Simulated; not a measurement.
# Glassy 69CaO-31Al₂O₃ (mol %): density of states

Glassy 69CaO-31Al₂O₃ (mol %). The cell has 141 atoms. It was melted and quenched with a classical force field, then relaxed with the functional used here. Computed with PBEsol (a plane-wave cutoff of 420 eV and the Γ point alone). The curves show what each element contributes.

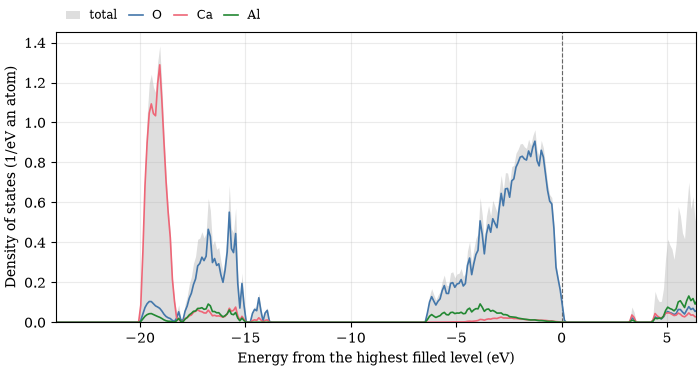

The gap between the highest filled and the lowest empty level is 3.4 eV. Only the Γ point was run; other k-points may narrow this a little. The uppermost 1.5 eV of filled states are almost all O p. The coloured curves come from projections on atomic orbitals, which miss part of the empty states. The lone peak at 3.4 eV is a single level: the Γ point catches only the bottom of that band, and more k-points would fill the empty stretch above it. Gaps from PBEsol are as a rule too small. Another cell of the same composition would give somewhat different levels, above all at the edges of the gap, where single levels can stand apart from the rest.

Run time: 56 s on 4 threads of Arm Neoverse V1, shared host (SCF and DOS, PBEsol, Ca11Al10O26, 141 atoms, k-mesh 1×1×1, cutoff 420 eV).
